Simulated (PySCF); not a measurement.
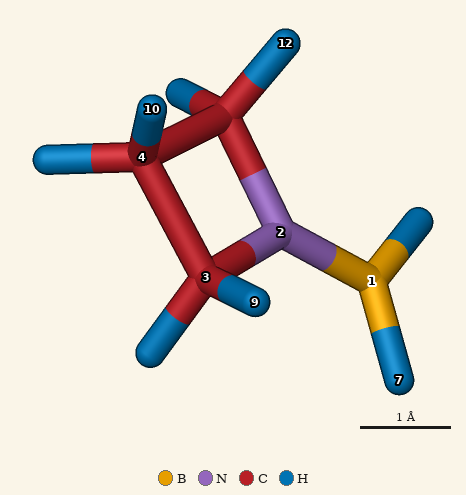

Figure 1. The structure as given in the input (stick view, seen at a tilt; atoms are numbered from 1 in the order of the input). Bond lengths as drawn: B–H 1.17 Å, B–N 1.37 Å, C–C 1.53 Å, C–H 1.09 Å and C–N 1.46 Å.

**NMR shielding calculation, with input and output: C$_{3}$H$_{8}$BN**

- system: C$_{3}$H$_{8}$BN, SMILES BN1CCC1
- method: GIAO BP86/pcSseg-1 NMR shielding, non-relativistic, gas phase (PySCF 2.14.0)

The geometry comes from this level: GFN2-xTB, coordinate held. Figures and captions count atoms from 1; the log counts them from 0 in places.

The input
```
{"job": {"kind": "nmr", "xc": "BP86", "basis": "pcSseg-1", "every": 1, "pop": false}, "charge": 0, "multiplicity": 1}
B      1.788992     0.903569     0.041874
N      0.566662     0.285556     0.011335
C      0.144532    -1.099412    -0.161273
C     -1.323159    -0.667234    -0.040583
C     -0.804001     0.765433     0.139263
H      1.827386     2.063446     0.207473
H      2.752771     0.251005    -0.097445
H      0.430806    -1.522822    -1.127580
H      0.501975    -1.761820     0.631501
H     -1.849618    -1.072963     0.819679
H     -1.918940    -0.826871    -0.935648
H     -1.013869     1.219627     1.110768
H     -1.091630     1.468907    -0.646036
```

The first line tells a small driver script what to run in PySCF; the rest is the geometry in Å.

Hardware: 1 CPU thread, shared host.

Command:
```bash
OMP_NUM_THREADS=1 python <driver script> task.json out
```

Output
```
coarse grid: 10368 points
cycle   1  E = -198.6042598148  dE =  3.835e-01  |g| = 4.138e-01  |ddm| = 3.083e+00
cycle   2  E = -198.5804017499  dE =  2.386e-02  |g| = 5.245e-01  |ddm| = 9.855e-01
cycle   3  E = -198.6535947592  dE = -7.319e-02  |g| = 1.362e-01  |ddm| = 6.027e-01
cycle   4  E = -198.6575694775  dE = -3.975e-03  |g| = 4.212e-02  |ddm| = 1.193e-01
cycle   5  E = -198.6579629405  dE = -3.935e-04  |g| = 8.872e-03  |ddm| = 3.012e-02
cycle   6  E = -198.6579781779  dE = -1.524e-05  |g| = 3.233e-03  |ddm| = 9.800e-03
cycle   7  E = -198.6579810494  dE = -2.871e-06  |g| = 3.027e-04  |ddm| = 3.272e-03
final grid: 98800 points
cycle   8  E = -198.6958803718  dE = -4.577e-05  |g| = 5.185e-03  |ddm| = 2.957e-02
cycle   9  E = -198.6958728414  dE =  7.530e-06  |g| = 7.487e-03  |ddm| = 1.169e-02
cycle  10  E = -198.6958874491  dE = -1.461e-05  |g| = 1.091e-03  |ddm| = 6.757e-03
cycle  11  E = -198.6958877038  dE = -2.546e-07  |g| = 3.783e-04  |ddm| = 1.047e-03
cycle  12  E = -198.6958877328  dE = -2.904e-08  |g| = 1.296e-04  |ddm| = 3.079e-04
cycle  13  E = -198.6958877366  dE = -3.812e-09  |g| = 1.106e-05  |ddm| = 1.179e-04
cycle  14  E = -198.6958877367  dE = -4.309e-11  |g| = 3.584e-06  |ddm| = 1.844e-05
```

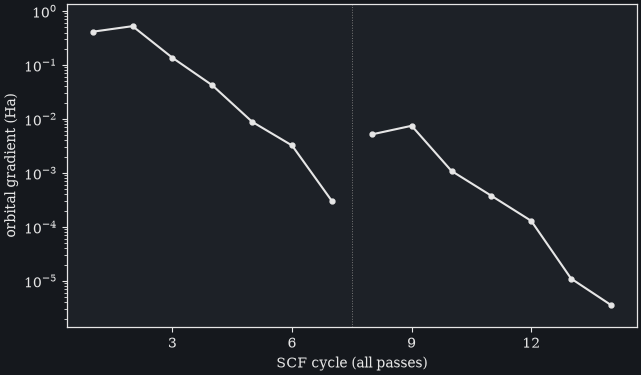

Figure 2. Convergence of the self-consistent field: orbital gradient against the SCF cycle. The dotted line marks the change from a coarse to the final integration grid. The first 7 cycles use a coarse grid, the final grid takes over at cycle 8, and the field converges after 14 cycles in all.

```
converged SCF energy = -198.6958877367

GIAO shielding tensors (ppm)
atom      isotropic    diamagn.    paramagn.     s11        s22        s33       span
  0 B       62.633     197.673    -135.041     24.183     47.247    116.468     92.285
  1 N      107.808     321.198    -213.390      5.348    143.437    174.639    169.291
  2 C      126.685     246.349    -119.664    101.659    112.623    165.775     64.116
  3 C      164.627     252.979     -88.352    156.484    159.207    178.190     21.706
  4 C      126.750     246.350    -119.600    101.685    112.699    165.867     64.182
  5 H       27.054      31.267      -4.212     24.133     27.722     29.307      5.174
  6 H       27.053      31.263      -4.210     24.138     27.724     29.298      5.160
  7 H       27.270      29.686      -2.417     24.537     26.099     31.174      6.637
  8 H       27.263      29.693      -2.430     24.518     26.104     31.167      6.649
  9 H       29.448      29.985      -0.537     26.426     27.750     34.169      7.744
 10 H       29.440      29.992      -0.552     26.436     27.740     34.144      7.708
 11 H       27.272      29.709      -2.437     24.533     26.114     31.167      6.634
 12 H       27.278      29.700      -2.422     24.534     26.110     31.190      6.656
```

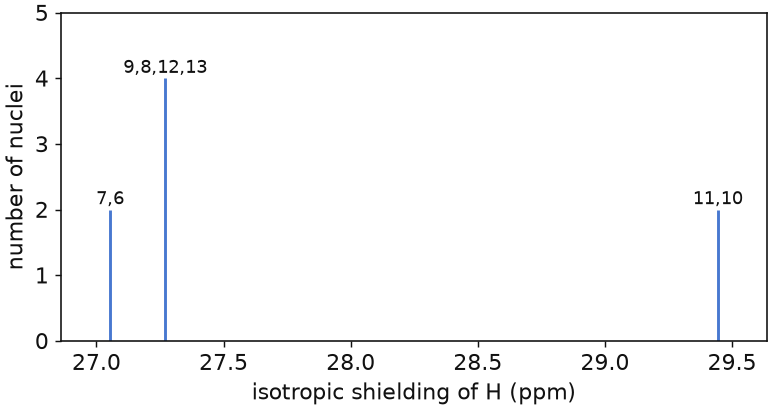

Figure 3. Isotropic shieldings of the hydrogen nuclei in this fixed geometry, labelled by atom number; shielding grows to the right, so chemical shift grows to the left. The least shielded is H7 (27.1 ppm), the most shielded H10 (29.4 ppm).

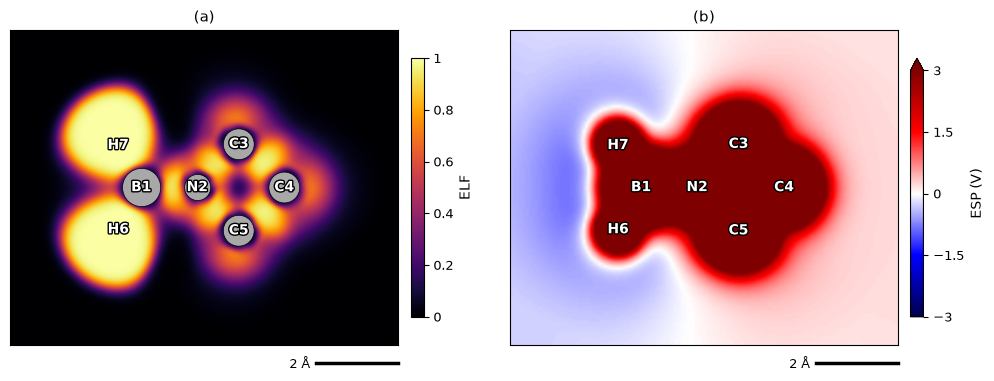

Figure 4. (a) ELF; (b) molecular electrostatic potential on the plane of atoms N2, B1 and H7. Grey discs, where drawn, cover atomic cores. The section cuts through B, N, C and H sites. B–N (1.37 Å): the ELF peaks at about 0.90 between the atoms, which marks a polar covalent bond. C–N (1.46 Å): the ELF peaks at about 0.90 between the atoms, which marks a shared electron pair. B–H (1.17 Å): the ELF climbs to about 1 towards the hydrogen, as it does in any bond to H (a covalent bond by its length).

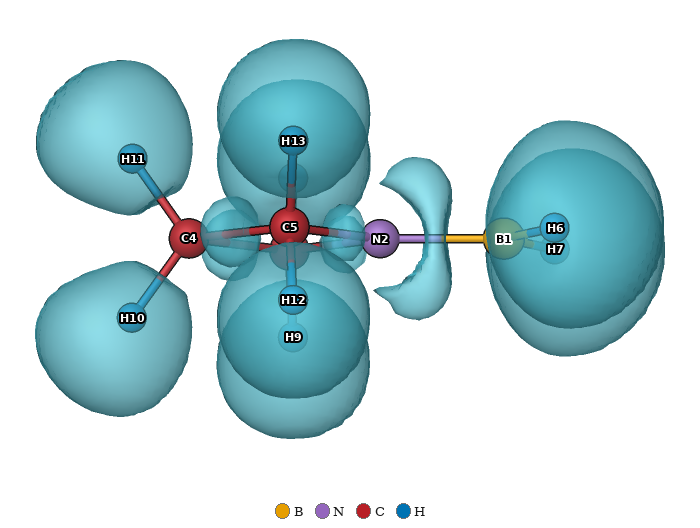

Figure 5. Isosurface of the ELF at 0.85 (cyan), seen from the side. Only the valence region is drawn (cores and ρ < 0.01 e/Å³ removed). Along the contacts the grid gives the following. B–N (1.37 Å): the ELF peaks at about 0.90 between the atoms, which marks a polar covalent bond. C–N (1.46 Å): the ELF peaks at about 0.90 between the atoms, which marks localised, shared-pair bonding.

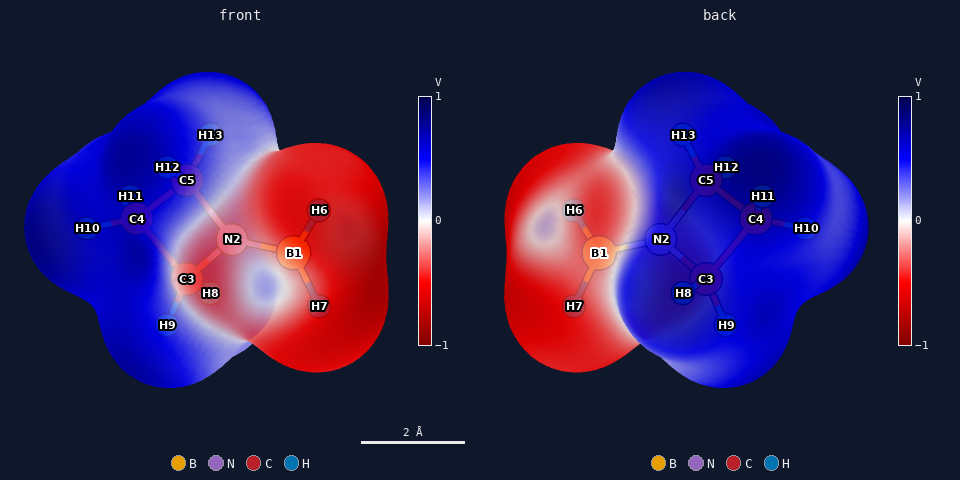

Figure 6. The electrostatic potential painted on the density surface at 0.002 e/bohr³, seen at a tilt and from behind; red is negative and blue positive.

Results in brief

- outcome: converged
- total energy: −198.695888 hartree
- HOMO: −6.10 eV
- LUMO: −0.80 eV
- dipole moment: 2.55 D
- isotropic shielding, B: 62.6 ppm
- isotropic shielding, N: 107.8 ppm
- isotropic shielding, C: 126.7 to 164.6 ppm
- isotropic shielding, H: 27.1 to 29.4 ppm
- wall time: 12 s
- peak memory: 0.55 GiB

Hardware: one thread of Intel Xeon 6975P-C. The machine was shared with other jobs.
